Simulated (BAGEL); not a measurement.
# triplet CH3BO: levels of theory compared

Aim: a comparison of 4 runs (ROHF/6-31G*, UHF/6-31G*, ROHF/def2-TZVP, UHF/def2-TZVP) of triplet CH3BO. 

The results are computed with BAGEL 1.2.2.

17 further runs of the same task are left out: 1 that didn't finish, 16 set aside as unsound or not needed.

### 1 The molecule

The species is CH3BO (6 atoms), meant as a triplet with charge 0. SMILES of the parent species: `[BH3-]C#[O+]`. Geometry: relaxed at GFN2-xTB. That shape belongs to the parent species and isn't relaxed for this state.

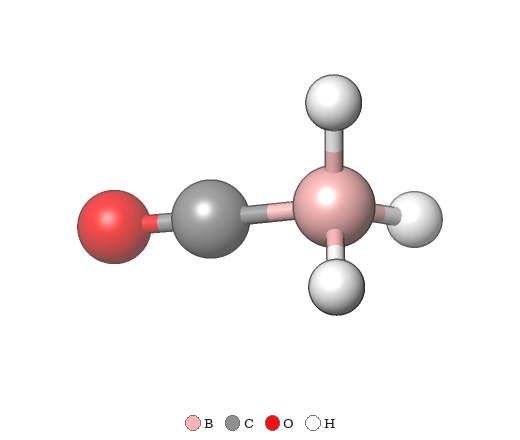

Viewed from a chosen angle; boron pink, carbon grey, oxygen red, hydrogen white.

### 2 The energy at ROHF/6-31G(d) (density fitting with qzvpp-jkfit, spherical functions) (run 1)

Contents of input.json:

```json
{ "bagel" : [

{
  "title" : "molecule",
  "basis" : "6-31gs.json",
  "df_basis" : "qzvpp-jkfit",
  "angstrom" : true,
  "geometry" : [
    { "atom" : "B", "xyz" : [      -0.267820,       0.395530,      -0.192970 ] },
    { "atom" : "C", "xyz" : [       0.482140,      -0.749160,       0.351570 ] },
    { "atom" : "O", "xyz" : [       1.081050,      -1.621230,       0.782350 ] },
    { "atom" : "H", "xyz" : [      -1.421210,       0.151210,      -0.065180 ] },
    { "atom" : "H", "xyz" : [       0.052740,       0.493160,      -1.331590 ] },
    { "atom" : "H", "xyz" : [       0.073090,       1.330480,       0.455820 ] }
  ]
},

{ "title" : "rohf", "nopen" : 2 },

{ "title" : "print", "file" : "orbitals.molden", "orbitals" : true }

]}
```

The basis set 6-31G* is read from a file made from the Basis Set Exchange's data (not shown).

The run is started by

```bash
BAGEL_NUM_THREADS=1 BAGEL input.json > input.out
```

Standard output:

```text
* using 1 threads per process

  ===============================================================
  ===============================================================

  *** Geometry ***

  { "atom" : "B", "xyz" : [     -0.506106,      0.747443,     -0.364660 ] },
  { "atom" : "C", "xyz" : [      0.911113,     -1.415707,      0.664371 ] },
  { "atom" : "O", "xyz" : [      2.042888,     -3.063681,      1.478427 ] },
  { "atom" : "H", "xyz" : [     -2.685698,      0.285745,     -0.123172 ] },
  { "atom" : "H", "xyz" : [      0.099664,      0.931937,     -2.516340 ] },
  { "atom" : "H", "xyz" : [      0.138120,      2.514243,      0.861375 ] },

  Number of auxiliary basis functions:      281

  Since a DF basis is specified, we compute 2- and 3-index integrals:
    o Being stored without compression. Storage requirement is 0.005 GB

  Number of basis functions:       48
  Number of electrons      :       22

    * METHOD: MOLECULE                             0.04

  *** Open-shell HF ***

  === Nuclear Repulsion ===
    57.0839460165

      * DIIS with orbital gradients will be used.

  === ROHF iteration (6-31gs.json) ===
      0       -138.75762631          0.05114981           0.01
      1       -138.82359706          0.04278936           0.01
      2       -138.84794771          0.03427635           0.01
[... 33 lines of this table left out ...]
     36       -138.90190045          0.00000001           0.01
    * SCF iteration converged.

    * S^2 (ROHF) is 2.0000

    * Permanent dipole moment:
           (    1.149712,    -0.671324,     0.324295) a.u.

    * METHOD: ROHF                                 0.41

    * METHOD: PRINT                                0.00

  ===============================================================
```

Wall time 0.74 s (1 thread of Intel Xeon 6975P-C (Granite Rapids), shared host); peak memory 0.08 GiB.

### 3 A single-point energy at UHF/6-31G(d) (density fitting with qzvpp-jkfit, spherical functions) (run 2)

Contents of hf.json:

```json
{ "bagel": [

{
  "title": "molecule",
  "basis": "6-31gs.json",
  "df_basis": "qzvpp-jkfit",
  "angstrom": "true",
  "geometry": [
    { "atom": "B", "xyz": [      -0.267820,       0.395530,      -0.192970 ] },
    { "atom": "C", "xyz": [       0.482140,      -0.749160,       0.351570 ] },
    { "atom": "O", "xyz": [       1.081050,      -1.621230,       0.782350 ] },
    { "atom": "H", "xyz": [      -1.421210,       0.151210,      -0.065180 ] },
    { "atom": "H", "xyz": [       0.052740,       0.493160,      -1.331590 ] },
    { "atom": "H", "xyz": [       0.073090,       1.330480,       0.455820 ] }
  ]
},

{ "title": "uhf", "charge": 0, "nopen": 2 },

{ "title": "print", "file": "orbitals.molden", "orbitals": "true" }

]}
```

The basis set 6-31G* is read from a file made from the Basis Set Exchange's data (not shown).

The run is started by

```bash
BAGEL_NUM_THREADS=1 BAGEL hf.json > hf.out
```

Standard output:

```text
* using 1 threads per process

  ===============================================================
  ===============================================================

  *** Geometry ***

  { "atom" : "B", "xyz" : [     -0.506106,      0.747443,     -0.364660 ] },
  { "atom" : "C", "xyz" : [      0.911113,     -1.415707,      0.664371 ] },
  { "atom" : "O", "xyz" : [      2.042888,     -3.063681,      1.478427 ] },
  { "atom" : "H", "xyz" : [     -2.685698,      0.285745,     -0.123172 ] },
  { "atom" : "H", "xyz" : [      0.099664,      0.931937,     -2.516340 ] },
  { "atom" : "H", "xyz" : [      0.138120,      2.514243,      0.861375 ] },

  Number of auxiliary basis functions:      281

  Since a DF basis is specified, we compute 2- and 3-index integrals:
    o Being stored without compression. Storage requirement is 0.005 GB

  Number of basis functions:       48
  Number of electrons      :       22

    * METHOD: MOLECULE                             0.06

  *** Open-shell HF ***

  === Nuclear Repulsion ===
    57.0839460165

      * DIIS with orbital gradients will be used.

  === UHF iteration (6-31gs.json) ===
      0       -138.75762631          0.05114981           0.01
      1       -138.83481637          0.04214175           0.01
      2       -138.86330604          0.03299432           0.01
[... 43 lines of this table left out ...]
     46       -138.90920667          0.00000001           0.01
    * SCF iteration converged.

    * S^2 (UHF) is 2.0174

    * Permanent dipole moment:
           (    1.083902,    -0.675448,     0.329618) a.u.

    * METHOD: UHF                                  0.52

    * METHOD: PRINT                                0.00

  ===============================================================
```

Wall time 0.89 s (1 thread of Intel Xeon 6975P-C (Granite Rapids), shared host); peak memory 0.08 GiB.

Run 3 isn't shown in full; the table further down has it.

### 4 The energy at UHF/def2-TZVP (density fitting with qzvpp-jkfit) (run 4)

Contents of input.json:

```json
{ "bagel": [

{
  "title": "molecule",
  "basis": "def2-tzvp.json",
  "df_basis": "qzvpp-jkfit",
  "angstrom": true,
  "geometry": [
    { "atom": "B", "xyz": [      -0.267820,       0.395530,      -0.192970 ] },
    { "atom": "C", "xyz": [       0.482140,      -0.749160,       0.351570 ] },
    { "atom": "O", "xyz": [       1.081050,      -1.621230,       0.782350 ] },
    { "atom": "H", "xyz": [      -1.421210,       0.151210,      -0.065180 ] },
    { "atom": "H", "xyz": [       0.052740,       0.493160,      -1.331590 ] },
    { "atom": "H", "xyz": [       0.073090,       1.330480,       0.455820 ] }
  ]
},

{
  "title": "uhf",
  "charge": 0,
  "nopen": 2
},

{
  "title": "print",
  "file": "orbitals.molden",
  "orbitals": true
}

]}
```

The basis set def2-TZVP is read from a file made from the Basis Set Exchange's data (not shown).

The run is started by

```bash
BAGEL_NUM_THREADS=1 BAGEL input.json > input.out
```

Standard output:

```text
* using 1 threads per process

  ===============================================================
  ===============================================================

  *** Geometry ***

  { "atom" : "B", "xyz" : [     -0.506106,      0.747443,     -0.364660 ] },
  { "atom" : "C", "xyz" : [      0.911113,     -1.415707,      0.664371 ] },
  { "atom" : "O", "xyz" : [      2.042888,     -3.063681,      1.478427 ] },
  { "atom" : "H", "xyz" : [     -2.685698,      0.285745,     -0.123172 ] },
  { "atom" : "H", "xyz" : [      0.099664,      0.931937,     -2.516340 ] },
  { "atom" : "H", "xyz" : [      0.138120,      2.514243,      0.861375 ] },

  Number of auxiliary basis functions:      281

  Since a DF basis is specified, we compute 2- and 3-index integrals:
    o Being stored without compression. Storage requirement is 0.028 GB

  Number of basis functions:      111
  Number of electrons      :       22

    * METHOD: MOLECULE                             0.08

  *** Open-shell HF ***

  === Nuclear Repulsion ===
    57.0839460165

      * DIIS with orbital gradients will be used.

  === UHF iteration (def2-tzvp.json) ===
      0       -138.74096455          0.04414884           0.04
      1       -138.82666899          0.03969372           0.04
      2       -138.87626150          0.03208302           0.04
[... 42 lines of this table left out ...]
     45       -138.97347782          0.00000001           0.04
    * SCF iteration converged.

    * S^2 (UHF) is 2.0220

    * Permanent dipole moment:
           (    1.077254,    -0.677022,     0.330278) a.u.

    * METHOD: UHF                                  1.99

    * METHOD: PRINT                                0.01

  ===============================================================
```

Wall time 2.4 s (1 thread of Intel Xeon 6975P-C (Granite Rapids), shared host); peak memory 0.086 GiB.

### 5 All runs side by side

```tsv
run	level	energy (Eh)	dipole moment (D)	⟨S²⟩	wall time
1	ROHF/6-31G* (density fitting with qzvpp-jkfit, spherical functions)	-138.901900	3.48	2.000	0.74 s
2	UHF/6-31G* (density fitting with qzvpp-jkfit, spherical functions)	-138.909207	3.35	2.017	0.89 s
3	ROHF/def2-TZVP (density fitting with qzvpp-jkfit)	-138.965126	3.47	2.000	2 s
4	UHF/def2-TZVP (density fitting with qzvpp-jkfit)	-138.973478	3.34	2.022	2.4 s
```

### 6 Summary of results

| quantity | value |
| --- | --- |
| run 4: total energy | -138.97348 Eh |
| run 4: dipole moment | 3.34 D |
| run 4: ⟨S²⟩ | 2.022 |

The dipole moment (its size) runs from 3.34 D (UHF/def2-TZVP) to 3.48 D (ROHF/6-31G*). The two ends differ in method and basis. All runs together took 6 s, the longest 2.4 s.
